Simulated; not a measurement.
# SnGeSe2: a trial structure relaxed, part 2 of 2

Aim: relax a trial structure of SnGeSe2 and see where it ends.

DFT PBE, scalar-relativistic, plane waves, PAW. Earlier steps stand in the parts before.

## (4) Full relaxation

The end of the coarse run is made exact in the group found at a tolerance of 0.06 Å and reduced to its primitive cell.

input.yaml

```yaml
crystal:
  lattice:
    - [4.1825759036, 0.0, 0.0]
    - [0.0, 2.0903242075, 5.8711577545]
    - [0.0, -2.0903242075, 5.8711577545]
  atoms:
    - { symbol: Sn, position: [0.5, 0.6276781109, 0.6276781109] }
    - { symbol: Ge, position: [0.0, 0.3622209826, 0.3622209826] }
    - { symbol: Se, position: [0.0, 0.1482921493, 0.1482921493] }
    - { symbol: Se, position: [0.5, 0.8618087572, 0.8618087572] }
basis:
  ecutwfc: 420
kpoints:
  mp_grid: { grid: [8, 8, 8] }
hamiltonian:
  xc: pbe
scf:
  occupations: { method: gaussian, width: 0.02 }
output:
  forces: true
  stress: true
  eigenvalues: true
relax:
  adjacent_minimum: "off"
  f_tol: 0.01
  max_steps: 80
  cell: { stress_tol: 0.05 }
```

Launch:

```bash
$ dft run input.yaml --threads 1 --pin off --max-ram 2560MiB --backend cpu --events-out ev --progress --plain --runs-dir out
```

Output, cut to the lines that bear on the results:

```text
Warning: RAYON_NUM_THREADS=1 ignored (pool sized by the plan → 1); use --threads N
[...]
Pseudopotentials: kind: paw
Pseudopotential: Sn, paw, valence charge 14, recommended cutoff 420 eV (normal), Sn.paw
Pseudopotential: Ge, paw, valence charge 14, recommended cutoff 420 eV (normal), Ge.paw
Pseudopotential: Se, paw, valence charge 16, recommended cutoff 420 eV (normal), Se.paw
Functional definition: PBE
[...]
Crystal: 4 atoms, lattice volume = 102.662 Å³
Basis set: ecut = 420 eV, 1985 PW (Γ), exchange–correlation on 60×90×90 points (8 copies of the dense FFT grid, shifted against one another)
Bands: 36, of which v1, the nominal top of the filled ones, is band 30 counted from 1 (29 counted from 0)
Symmetry: 4 space group operations
Space group: Amm2 (ITA 38), of the structure as read, at distance tolerance 4.7e-5 Å
k-points: 105 of 512 (time reversal used)
[...]
--- Stress (GPa, compression-positive) ---
        0.001819       0.000000      -0.000000
        0.000000       0.002887       0.000000
       -0.000000       0.000000      -0.004837
  P = ⅓ Tr σ = -0.0000 GPa (-0.000 kbar)
--- Band table (eV; the first three rows and the last of 105) ---
[...]
--- Relaxed structure (3 steps of the walk, 3 accepted, 1 SCFs on fresh bases) ---
  F+E_penalty+E_count = -21258.52851739 eV   max|allowed force component| = 8.628e-4 eV/Å   (the final SCF, on the basis selected at the relaxed cell)
  cell:  # Å, volume = 103.0829 Å³
    - [4.1933482814927965, -7.225421686903117e-33, 2.9240081405888337e-18]
    - [4.104483329056409e-18, 2.0901046935672443, 5.880682971472724]
    - [4.104483329056417e-18, -2.0901046935672443, 5.880682971472724]
  atoms:
    - { symbol: Sn, position: [0.5, 0.6274931486039869, 0.6274931486039869] }
    - { symbol: Ge, position: [-3.5330375257295326e-19, 0.36146530448124686, 0.36146530448124686] }
    - { symbol: Se, position: [6.994672654148356e-20, 0.14844175770449863, 0.14844175770449863] }
    - { symbol: Se, position: [0.5, 0.8625997892102679, 0.8625997892102679] }
```

It took 2 min on 1 thread of Intel Xeon Platinum 8488C (Sapphire Rapids), shared host; peak memory 0.65 GiB.

Relaxation path:

| step | E - E(step 1) (eV/cell) | largest force component (eV/Å) | pressure (GPa) | volume (Å³) |
| --- | --- | --- | --- | --- |
| 1 | 0.0000 | 0.0677 | 0.18 | 102.66 |
| 2 | -0.0007 | 0.0253 | -0.10 | 103.22 |
| 3 | -0.0008 | 0.0009 | 0.00 | 103.08 |
| 4 | -0.0009 | 0.0009 | 0.00 | 103.08 |

Step 1 is the start. Step 4 repeats the geometry before it on a plane-wave basis chosen anew for that cell, so its energy need not be comparable with the rows above.

Lengths and angles in the start's conventional setting:

|  | before | after | change |
| --- | --- | --- | --- |
| a (Å) | 4.183 | 4.193 | +0.3 % |
| b (Å) | 4.181 | 4.180 | 0.0 % |
| c (Å) | 11.742 | 11.761 | +0.2 % |
| volume (Å³/atom) | 25.67 | 25.77 | +0.4 % |
| shortest distance (Å) | 2.512 | 2.505 | -0.3 % |
| space group (0.01 Å) | Amm2 | Amm2 | same |

The run keeps the 4 symmetry operations of the start, so it could not have lowered the symmetry.

## (5) Relaxing again on a mesh for the new cell

input.yaml

```yaml
crystal:
  lattice:
    - [4.1933482815, 0.0, 0.0]
    - [0.0, 2.0901046936, 5.8806829715]
    - [0.0, -2.0901046936, 5.8806829715]
  atoms:
    - { symbol: Sn, position: [0.5, 0.6274931486, 0.6274931486] }
    - { symbol: Ge, position: [0.0, 0.3614653045, 0.3614653045] }
    - { symbol: Se, position: [0.0, 0.1484417577, 0.1484417577] }
    - { symbol: Se, position: [0.5, 0.8625997892, 0.8625997892] }
basis:
  ecutwfc: 420
kpoints:
  mp_grid: { grid: [8, 10, 10] }
hamiltonian:
  xc: pbe
scf:
  occupations: { method: gaussian, width: 0.02 }
output:
  forces: true
  stress: true
  eigenvalues: true
  write_density: true
  write_potential: true
  elf: true
  volumetric_format: npy
relax:
  adjacent_minimum: "off"
  f_tol: 0.01
  max_steps: 80
  cell: { stress_tol: 0.05 }
```

Launch:

```bash
$ dft run input.yaml --threads 1 --pin off --max-ram 2560MiB --backend cpu --events-out ev --progress --plain --runs-dir out
```

Output, cut to the lines that bear on the results:

```text
Warning: RAYON_NUM_THREADS=1 ignored (pool sized by the plan → 1); use --threads N
[...]
Pseudopotentials: kind: paw
Pseudopotential: Sn, paw, valence charge 14, recommended cutoff 420 eV (normal), Sn.paw
Pseudopotential: Ge, paw, valence charge 14, recommended cutoff 420 eV (normal), Ge.paw
Pseudopotential: Se, paw, valence charge 16, recommended cutoff 420 eV (normal), Se.paw
Functional definition: PBE
[...]
Crystal: 4 atoms, lattice volume = 103.083 Å³
Basis set: ecut = 420 eV, 1987 PW (Γ), exchange–correlation on 60×90×90 points (8 copies of the dense FFT grid, shifted against one another)
Bands: 36, of which v1, the nominal top of the filled ones, is band 30 counted from 1 (29 counted from 0)
Symmetry: 4 space group operations
Space group: Amm2 (ITA 38), of the structure as read, at distance tolerance 4.7e-5 Å
k-points: 155 of 800 (time reversal used)
[...]
  atom   3  Se    -0.00000000     0.00000000    -0.00309556
  atom   4  Se     0.00000000     0.00000000    -0.00047844
[...]
--- Stress (GPa, compression-positive) ---
       -0.008576       0.000000       0.000000
        0.000000      -0.016531       0.000000
        0.000000       0.000000       0.001576
  P = ⅓ Tr σ = -0.0078 GPa (-0.078 kbar)
--- Band table (eV; the first three rows and the last of 155) ---
[...]
--- Relaxed structure (1 steps of the walk, 1 accepted, 1 SCFs on fresh bases) ---
  F+E_penalty+E_count = -21258.52940088 eV   max|allowed force component| = 3.134e-3 eV/Å   (the final SCF, on the basis selected at the relaxed cell)
  cell:  # Å, volume = 103.0829 Å³
    - [4.1933482815, 0.0, 0.0]
    - [0.0, 2.0901046936, 5.8806829715]
    - [0.0, -2.0901046936, 5.8806829715]
  atoms:
    - { symbol: Sn, position: [0.5, 0.6274931486000002, 0.6274931486000002] }
    - { symbol: Ge, position: [0.0, 0.36146530450000003, 0.36146530450000003] }
    - { symbol: Se, position: [0.0, 0.14844175770000004, 0.14844175770000004] }
    - { symbol: Se, position: [0.5, 0.8625997892, 0.8625997892] }
```

It took 88 s on 1 thread of Intel Xeon Platinum 8488C (Sapphire Rapids), shared host; peak memory 0.77 GiB.

The steps of the relaxation:

| step | energy from step 1 (eV/cell) | largest force component (eV/Å) | pressure (GPa) | volume (Å³) |
| --- | --- | --- | --- | --- |
| 1 | 0.0000 | 0.0032 | -0.01 | 103.08 |
| 2 | 0.0000 | 0.0031 | -0.01 | 103.08 |

Step 1 is the start. Step 2 repeats the geometry before it on a plane-wave basis chosen anew for that cell, so its energy need not be comparable with the rows above.

Lengths and angles in the start's conventional setting:

|  | before | after | change |
| --- | --- | --- | --- |
| a (Å) | 4.193 | 4.193 | 0.0 % |
| b (Å) | 4.180 | 4.180 | 0.0 % |
| c (Å) | 11.761 | 11.761 | 0.0 % |
| volume (Å³/atom) | 25.77 | 25.77 | 0.0 % |
| shortest distance (Å) | 2.505 | 2.505 | 0.0 % |
| space group (0.01 Å) | Amm2 | Amm2 | same |

The run keeps the 4 symmetry operations of the start, so it could not have lowered the symmetry.

The maps below are laid out on this run's own conventional cell (a, b, c = 4.193, 4.180, 11.761 Å).

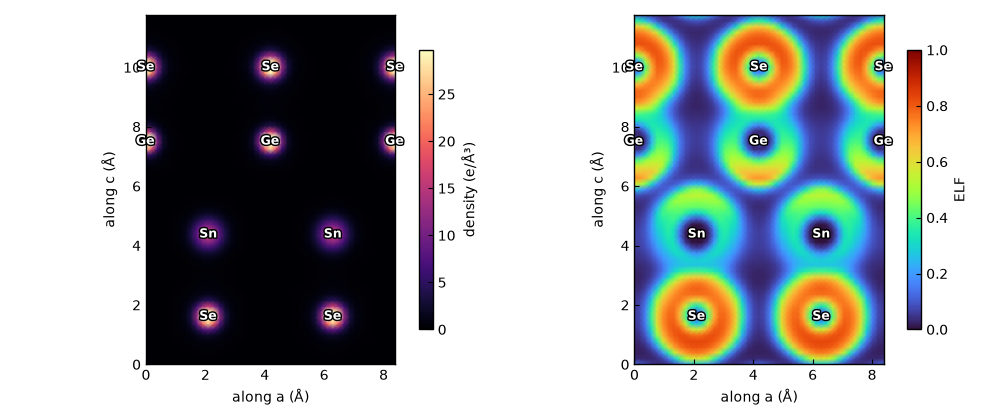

Density (left) and ELF (right) in a lattice plane of the grid's cell (edges 4.19 and 11.76 Å, at 0.000 of the third edge), which holds Sn and Ge and Se. Only atoms in the plane are labelled; the density scale stops at 29.69 e/Å³. Both are smooth fields of the valence electrons: close to the nuclei they are not physical.

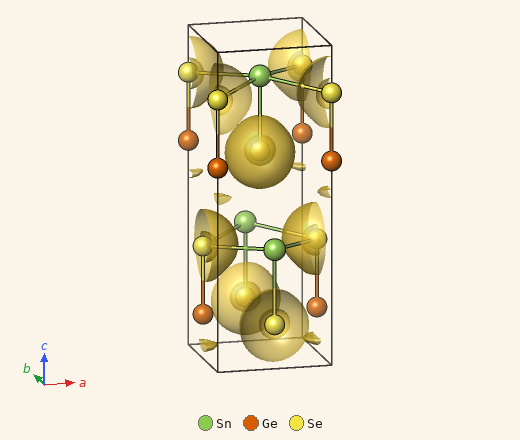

Surface of ELF = 0.66, drawn in one cell.

The highest ELF values outside the cores: 0.83 in the shell around Se, 0.8 Å from Se; 0.72 beside Ge, off the lines to its neighbours, 1.2 Å from Ge; 0.54 beside Sn, off the lines to its neighbours, 1.3 Å from Sn.

## (6) Outcome

This closing draws on all 2 parts. Changes of volume or cell count from the first structure of part 1.

| quantity | value |
| --- | --- |
| symmetry at the end (tolerance 0.02 Å) | space group Amm2 (No. 38) |
| conventional cell | a = 4.193 Å, b = 4.180 Å, c = 11.761 Å, α = 90.00°, β = 90.00°, γ = 90.00° |
| volume | 25.77 Å³/atom |
| energy over the elements, grey Sn | -0.29 eV/atom |
| gap on the mesh | 0.41 eV |

The space group Amm2 (No. 38) is kept, and the volume per atom shrinks by 0.8 % from the first guess. It lies below the elements, which doesn't yet make it stable: competing phases were not computed in this session. No finished test with a distortion of lower symmetry is shown, so the end may be a saddle point.
